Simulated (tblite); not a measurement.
## C$_{8}$H$_{10}$SSi: geometry relaxation (part 1 of 4)

System: C$_{8}$H$_{10}$SSi, SMILES C#CC(=C=S)[SiH2]C1CCC1.
Method: GFN2-xTB geometry optimisation, gas phase (tblite 0.8.0).

It belongs to a series of runs on one base structure; here: H on Si replaced by cBu.

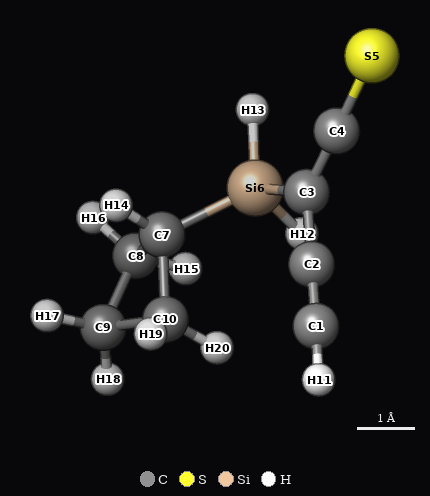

*The starting structure (ball-and-stick view, seen at a tilt; atoms are numbered from 1 in the order of the input).*

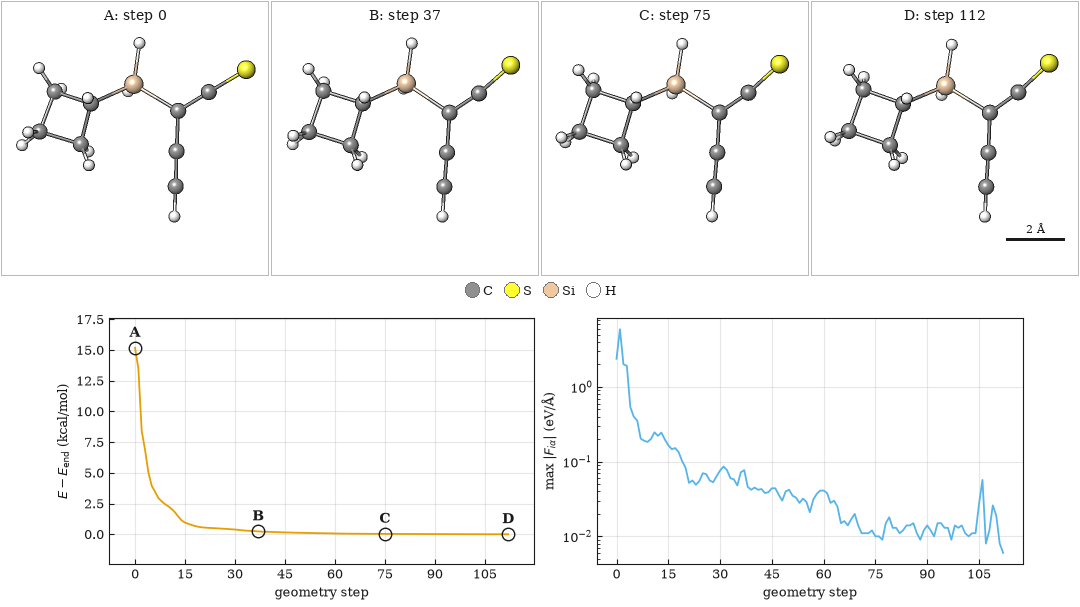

*Frames of the relaxation (ball-and-stick view, seen on its broad side) above the curves, on which the letters mark them (steps are counted from 0).*

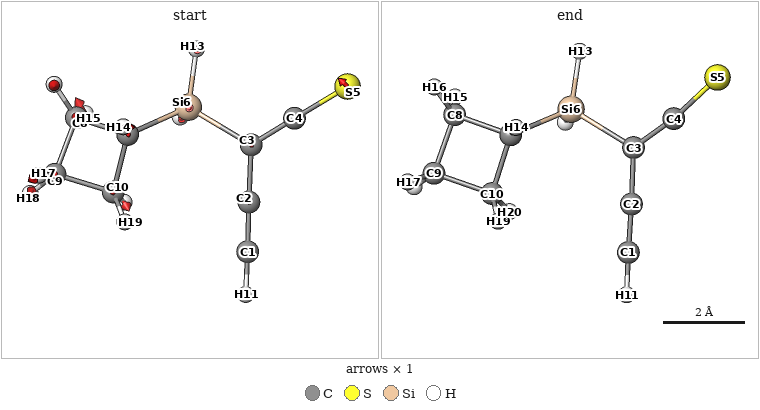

*Before (left) and after (right) the relaxation, at one scale (ball-and-stick view, seen on its broad side). The red arrows give the displacements, at true length.*

The atom that moves furthest after the best rigid fit is H15 (0.57 Å). Largest moves by element: H 0.57 Å, S 0.34 Å, Si 0.24 Å, C 0.22 Å. Among the contacts that change: C3–Si6 1.859 → 1.915 Å, Si6–C7 1.845 → 1.896 Å, C4–S5 1.605 → 1.559 Å, C10–H20 1.121 → 1.088 Å. Among the angles that change: H15–C8–H16 117.2° → 108.5°, H17–C9–H18 116.8° → 108.7°, H19–C10–H20 115.9° → 108.4°. Over 112 geometry steps the energy falls by 15.2 kcal/mol. The largest force component goes from 2.4 to 0.006 eV/Å. (Atoms are counted from 1 in the order of the input.)

The input that produced these results follows, with the program's output.

The input:
```
{"job": {"kind": "relax", "xc": "GFN2-xTB", "basis": "xTB"}, "charge": 0, "multiplicity": 1}
C      2.994800    -1.287700     0.132300
C      2.527400    -0.169800    -0.085000
C      2.008300     1.133600    -0.319100
C      2.733300     2.220600    -0.284100
S      3.630700     3.549000    -0.198100
Si     0.195800     1.243100    -0.719000
C     -0.868500     0.308500     0.462700
C     -2.225100    -0.012500    -0.159400
C     -2.124300    -1.350300     0.586100
C     -0.630600    -1.196300     0.461000
H      3.378800    -2.255900     0.330800
H      0.053500     0.548200    -2.026600
H     -0.202500     2.649900    -0.888900
H     -1.004500     0.737100     1.477900
H     -2.101000    -0.142400    -1.257800
H     -3.042700     0.636200     0.178900
H     -2.439100    -1.236600     1.653100
H     -2.521500    -2.222500     0.041400
H     -0.042600    -1.529600     1.318700
H     -0.325200    -1.611800    -0.534200
```

The first line tells a small driver script what to run in tblite; the rest is the geometry in Å.

Launch command:
```bash
OMP_NUM_THREADS=1 python <driver script> task.json out
```

Output:
```
step      E/eV     max force
  0    -735.83059    2.637
  1    -735.90349    6.416
  2    -736.12349    2.179
  3    -736.19032    2.526
  4    -736.26948    0.633
  5    -736.31720    0.405
  6    -736.33824    0.379
  7    -736.36067    0.258
  8    -736.37236    0.235
  9    -736.38226    0.224
 10    -736.39004    0.208
 11    -736.39935    0.254
 12    -736.41132    0.266
 13    -736.42647    0.269
 14    -736.43995    0.206
 15    -736.44753    0.201
 16    -736.45189    0.179
 17    -736.45590    0.166
 18    -736.45945    0.143
 19    -736.46223    0.108
 20    -736.46401    0.090
 21    -736.46515    0.062
 22    -736.46597    0.058
 23    -736.46666    0.052
 24    -736.46730    0.061
 25    -736.46797    0.072
 26    -736.46872    0.073
 27    -736.46953    0.068
 28    -736.47030    0.069
 29    -736.47104    0.067
 30    -736.47191    0.078
 31    -736.47308    0.094
 32    -736.47443    0.097
 33    -736.47555    0.073
 34    -736.47631    0.065
 35    -736.47695    0.063
 36    -736.47771    0.098
 37    -736.47859    0.097
 38    -736.47932    0.055
 39    -736.47976    0.053
 40    -736.48006    0.057
 41    -736.48041    0.055
 42    -736.48087    0.051
 43    -736.48135    0.053
 44    -736.48174    0.047
 45    -736.48206    0.045
 46    -736.48238    0.044
 47    -736.48273    0.048
 48    -736.48305    0.041
 49    -736.48333    0.045
 50    -736.48359    0.047
 51    -736.48383    0.039
 52    -736.48407    0.042
 53    -736.48433    0.037
 54    -736.48460    0.048
 55    -736.48484    0.037
 56    -736.48500    0.030
 57    -736.48513    0.035
 58    -736.48530    0.039
 59    -736.48555    0.055
 60    -736.48586    0.052
 61    -736.48613    0.040
 62    -736.48631    0.030
 63    -736.48645    0.031
 64    -736.48658    0.026
 65    -736.48668    0.017
 66    -736.48674    0.016
 67    -736.48678    0.016
 68    -736.48685    0.022
 69    -736.48695    0.024
 70    -736.48704    0.018
 71    -736.48709    0.013
 72    -736.48713    0.014
 73    -736.48717    0.015
 74    -736.48723    0.017
 75    -736.48728    0.015
 76    -736.48731    0.013
 77    -736.48734    0.013
 78    -736.48739    0.016
 79    -736.48746    0.019
 80    -736.48753    0.017
 81    -736.48758    0.013
 82    -736.48762    0.012
 83    -736.48765    0.015
 84    -736.48770    0.018
 85    -736.48776    0.017
 86    -736.48781    0.015
 87    -736.48784    0.011
 88    -736.48786    0.011
 89    -736.48790    0.013
 90    -736.48794    0.016
 91    -736.48798    0.017
 92    -736.48802    0.012
 93    -736.48806    0.019
 94    -736.48811    0.020
 95    -736.48816    0.013
 96    -736.48820    0.013
 97    -736.48822    0.011
 98    -736.48825    0.017
 99    -736.48829    0.018
100    -736.48833    0.015
101    -736.48836    0.011
102    -736.48838    0.011
103    -736.48840    0.013
104    -736.48844    0.016
105    -736.48847    0.029
106    -736.48848    0.063
107    -736.48851    0.011
108    -736.48853    0.014
109    -736.48855    0.028
110    -736.48858    0.022
111    -736.48861    0.011
112    -736.48863    0.008
```

Trajectory as extended XYZ (Å, eV, eV/Å), 41 of the 113 frames kept, from step=0 to step=112:
```
20
Properties=species:S:1:pos:R:3:forces:R:3 step=0 energy=-735.83059
C     2.9948   -1.2877    0.1323   -1.0340   2.3840  -0.4480
C     2.5274   -0.1698   -0.0850    1.0270  -2.1130   0.4600
C     2.0083    1.1336   -0.3191    1.3330  -0.0990   0.3830
C     2.7333    2.2206   -0.2841    1.1300   1.1110   0.2140
S     3.6307    3.5490   -0.1981   -1.3630  -1.7690  -0.1770
Si    0.1958    1.2431   -0.7190   -0.1740   0.8590  -1.1730
C    -0.8685    0.3085    0.4627    0.1410   0.5500  -0.0930
C    -2.2251   -0.0125   -0.1594   -0.6880   0.0990   0.5190
C    -2.1243   -1.3503    0.5861   -0.7640  -0.5220  -0.3450
C    -0.6306   -1.1963    0.4610    0.6690  -0.5070   0.6810
H     3.3788   -2.2559    0.3308   -0.1800   0.4350  -0.1140
H     0.0535    0.5482   -2.0266    0.0780   0.1450   0.1260
H    -0.2025    2.6499   -0.8889    0.0530  -0.0960   0.0740
H    -1.0045    0.7371    1.4779    0.2450  -0.4350  -0.5430
H    -2.1010   -0.1424   -1.2578   -0.6600   0.2280   0.8560
H    -3.0427    0.6362    0.1789    0.0460  -0.1040  -0.7260
H    -2.4391   -1.2366    1.6531   -0.0760  -0.4200  -1.0290
H    -2.5215   -2.2225    0.0414   -0.2880   0.2120   0.7190
H    -0.0426   -1.5296    1.3187    0.2520  -0.4320  -0.4720
H    -0.3252   -1.6118   -0.5342    0.2530   0.4740   1.0900
20
Properties=species:S:1:pos:R:3:forces:R:3 step=3 energy=-736.19032
C     2.9873   -1.2741    0.1305   -0.4210   0.9830  -0.1780
C     2.5377   -0.1703   -0.0815    0.4090  -0.7250   0.1960
C     2.0571    1.1359   -0.3056   -1.0320  -1.5270  -0.0400
C     2.7454    2.2040   -0.2767    1.6310   1.9190   0.2010
S     3.6040    3.5237   -0.2031   -0.5570  -0.5620  -0.0940
Si    0.2041    1.2715   -0.7590    0.3160   0.0470  -0.0780
C    -0.8634    0.3196    0.4492    0.1600  -0.0050  -0.2810
C    -2.2402   -0.0160   -0.1385   -0.0710   0.1190   0.1410
C    -2.1374   -1.3587    0.5748    0.0890  -0.1120  -0.0930
C    -0.6250   -1.2023    0.4822   -0.0280   0.1210   0.2940
H     3.3677   -2.2302    0.3241   -0.0110  -0.0440  -0.0220
H     0.0568    0.5534   -2.0261    0.0910   0.0240  -0.2100
H    -0.2020    2.6545   -0.8869   -0.0160   0.3250  -0.0130
H    -0.9924    0.7217    1.4595    0.2440  -0.0760  -0.1830
H    -2.1328   -0.1322   -1.2217   -0.4900   0.0870   0.2340
H    -3.0506    0.6382    0.1506   -0.2640   0.1070  -0.2500
H    -2.4469   -1.2568    1.6139   -0.2940  -0.2950  -0.1370
H    -2.5406   -2.2241    0.0665   -0.3500  -0.1780   0.1910
H    -0.0245   -1.5537    1.3085    0.2240  -0.3290  -0.0350
H    -0.3095   -1.5934   -0.4897    0.3700   0.1210   0.3580
20
Properties=species:S:1:pos:R:3:forces:R:3 step=6 energy=-736.33824
C     2.9812   -1.2649    0.1301    0.1010  -0.2830   0.0610
C     2.5509   -0.1669   -0.0757   -0.0910   0.2190  -0.0060
C     2.0536    1.1209   -0.3020    0.1360   0.3540  -0.0110
C     2.7829    2.1971   -0.2631   -0.0510  -0.2710   0.0490
S     3.5859    3.5258   -0.2094    0.0440   0.2280  -0.0210
Si    0.2284    1.2869   -0.7811   -0.2110  -0.0040  -0.0020
C    -0.8525    0.3223    0.4262   -0.0240  -0.0680   0.0450
C    -2.2497   -0.0100   -0.1206   -0.0390   0.0180  -0.0750
C    -2.1373   -1.3676    0.5673   -0.0630  -0.0070   0.1290
C    -0.6233   -1.1973    0.5068    0.0690  -0.0920  -0.0780
H     3.3605   -2.2186    0.3185    0.0580  -0.1810   0.0120
H     0.0654    0.5587   -2.0448    0.1010   0.0890  -0.1770
H    -0.2012    2.6800   -0.8869    0.1030   0.0430  -0.0010
H    -0.9659    0.7129    1.4372    0.2110   0.1790  -0.0280
H    -2.1852   -0.1222   -1.1958   -0.2270  -0.0200  -0.2350
H    -3.0760    0.6483    0.1238   -0.0790   0.0220   0.1290
H    -2.4757   -1.2891    1.5922   -0.2200  -0.1420   0.2140
H    -2.5750   -2.2393    0.0887   -0.0390  -0.0010  -0.0440
H    -0.0008   -1.5878    1.3053   -0.0510  -0.0010   0.1080
H    -0.2714   -1.5782   -0.4461    0.2730  -0.0830  -0.0700
20
Properties=species:S:1:pos:R:3:forces:R:3 step=8 energy=-736.37236
C     2.9807   -1.2685    0.1319   -0.0210   0.0460   0.0000
C     2.5544   -0.1632   -0.0712   -0.0250  -0.1150   0.0350
C     2.0550    1.1312   -0.3019    0.1310  -0.1120   0.0400
C     2.8031    2.1898   -0.2536   -0.0190   0.1320   0.0020
S     3.5790    3.5390   -0.2138    0.0100   0.0680  -0.0060
Si    0.2238    1.2915   -0.7893   -0.0720  -0.0110  -0.0960
C    -0.8499    0.3185    0.4198   -0.0750  -0.0680  -0.0480
C    -2.2572   -0.0064   -0.1192   -0.0690  -0.1560  -0.0220
C    -2.1420   -1.3723    0.5733   -0.0500   0.0270   0.0370
C    -0.6178   -1.2025    0.5117   -0.1300  -0.0860  -0.0720
H     3.3621   -2.2283    0.3173   -0.0250   0.0330  -0.0230
H     0.0768    0.5680   -2.0657    0.0940   0.1480  -0.0530
H    -0.1930    2.6938   -0.8871    0.1050  -0.0520   0.0050
H    -0.9394    0.7232    1.4261    0.1050   0.1590   0.0130
H    -2.2230   -0.1199   -1.2023   -0.0930  -0.0270  -0.0100
H    -3.0910    0.6532    0.1236    0.1130  -0.0790   0.1900
H    -2.5031   -1.3123    1.5996   -0.0020  -0.0450   0.0060
H    -2.5910   -2.2447    0.0940    0.0970   0.1220  -0.0560
H     0.0036   -1.6005    1.3119   -0.1430   0.1190   0.0960
H    -0.2362   -1.5790   -0.4343    0.0690  -0.1040  -0.0380
20
Properties=species:S:1:pos:R:3:forces:R:3 step=11 energy=-736.39935
C     2.9806   -1.2725    0.1346   -0.0150   0.0190   0.0000
C     2.5507   -0.1682   -0.0647    0.0010   0.0320   0.0070
C     2.0684    1.1322   -0.2987   -0.0750   0.0020  -0.0040
C     2.8097    2.1979   -0.2473   -0.0700   0.0340  -0.0140
S     3.5750    3.5571   -0.2175   -0.0680  -0.0580  -0.0030
Si    0.2189    1.2894   -0.8015    0.2470  -0.0480   0.0370
C    -0.8560    0.3099    0.4094    0.0710   0.0570  -0.1090
C    -2.2700   -0.0187   -0.1191    0.0340   0.0800   0.0960
C    -2.1508   -1.3757    0.5801    0.0430  -0.0720  -0.0930
C    -0.6258   -1.2150    0.5078    0.0320   0.0960   0.0720
H     3.3605   -2.2334    0.3139   -0.0280   0.0080  -0.0110
H     0.0979    0.5947   -2.0909    0.0580   0.0860  -0.0880
H    -0.1726    2.6973   -0.8865    0.0590  -0.0200   0.0110
H    -0.9082    0.7489    1.4134   -0.0320  -0.0730  -0.1990
H    -2.2612   -0.1237   -1.2079   -0.0440  -0.0340   0.1640
H    -3.0872    0.6458    0.1524   -0.0020  -0.0270   0.1350
H    -2.5208   -1.3329    1.6071    0.0990   0.0080  -0.1000
H    -2.5904   -2.2362    0.0864   -0.0310  -0.0990  -0.1020
H    -0.0167   -1.5907    1.3289   -0.1130   0.0720   0.0450
H    -0.2074   -1.5953   -0.4291   -0.1650  -0.0630   0.1560
20
Properties=species:S:1:pos:R:3:forces:R:3 step=14 energy=-736.43995
C     2.9766   -1.2743    0.1391    0.0270  -0.1080   0.0140
C     2.5465   -0.1708   -0.0515    0.0820   0.1690  -0.0120
C     2.0859    1.1310   -0.2904   -0.0980   0.1790  -0.0040
C     2.8044    2.2134   -0.2393   -0.0490  -0.1770  -0.0080
S     3.5547    3.5793   -0.2246   -0.0520   0.0090   0.0070
Si    0.2537    1.2809   -0.8257   -0.0900   0.0120  -0.0610
C    -0.8527    0.3033    0.3664    0.1080  -0.0050  -0.0170
C    -2.2865   -0.0288   -0.0996    0.0560   0.1980  -0.0140
C    -2.1580   -1.3924    0.5731    0.0390   0.0090  -0.0450
C    -0.6385   -1.2190    0.5144    0.1540   0.0450   0.0600
H     3.3497   -2.2368    0.3048    0.0050  -0.1110   0.0260
H     0.1484    0.6613   -2.1511    0.0490  -0.0040  -0.0800
H    -0.1233    2.6965   -0.8825    0.0400  -0.0350   0.0320
H    -0.8606    0.7798    1.3534   -0.1310  -0.1060  -0.0770
H    -2.3393   -0.1346   -1.1814   -0.0110   0.0760  -0.0330
H    -3.0811    0.6284    0.2309   -0.1320   0.1060   0.0840
H    -2.5307   -1.3702    1.5954    0.0340  -0.0390   0.0240
H    -2.5938   -2.2389    0.0540   -0.0040  -0.1240  -0.0740
H    -0.0712   -1.5603    1.3723    0.0970  -0.0050   0.1350
H    -0.1895   -1.6373   -0.3867   -0.1250  -0.0900   0.0430
20
Properties=species:S:1:pos:R:3:forces:R:3 step=17 energy=-736.45590
C     2.9739   -1.2766    0.1405   -0.0300   0.0530  -0.0130
C     2.5574   -0.1643   -0.0458    0.0810  -0.0690   0.0130
C     2.0815    1.1353   -0.2863   -0.0060  -0.1210   0.0180
C     2.8030    2.2124   -0.2368    0.0130   0.0500  -0.0150
S     3.5390    3.5867   -0.2266   -0.0400  -0.0110   0.0150
Si    0.2595    1.2781   -0.8449   -0.0630  -0.0240  -0.0650
C    -0.8438    0.2993    0.3460   -0.0680  -0.0270   0.0190
C    -2.2904   -0.0182   -0.0919   -0.0470  -0.0750  -0.0090
C    -2.1569   -1.3969    0.5658    0.0030   0.0370   0.0280
C    -0.6331   -1.2186    0.5245   -0.0500  -0.0660   0.0090
H     3.3439   -2.2451    0.3032   -0.0350   0.0390   0.0060
H     0.1744    0.6878   -2.1843    0.0260  -0.0270  -0.0650
H    -0.1002    2.6948   -0.8774   -0.0140   0.0380   0.0160
H    -0.8547    0.7823    1.3241   -0.0520   0.0010   0.0810
H    -2.3732   -0.1273   -1.1717   -0.0150   0.1520  -0.0310
H    -3.0875    0.6309    0.2692    0.0880   0.0140  -0.0130
H    -2.5307   -1.3905    1.5893   -0.0020  -0.0340  -0.0200
H    -2.5922   -2.2474    0.0360    0.1240   0.1080   0.0250
H    -0.0822   -1.5475    1.4021    0.0620   0.0430  -0.0040
H    -0.1930   -1.6647   -0.3640    0.0270  -0.0820   0.0050
```

Cost: the GFN2-xTB geometry optimisation behind this (20 atoms in its input) took 1.3 s of wall time on one thread of Arm Neoverse V1, with a peak memory of 0.18 GiB. The host was shared with other jobs, which can slow a run.
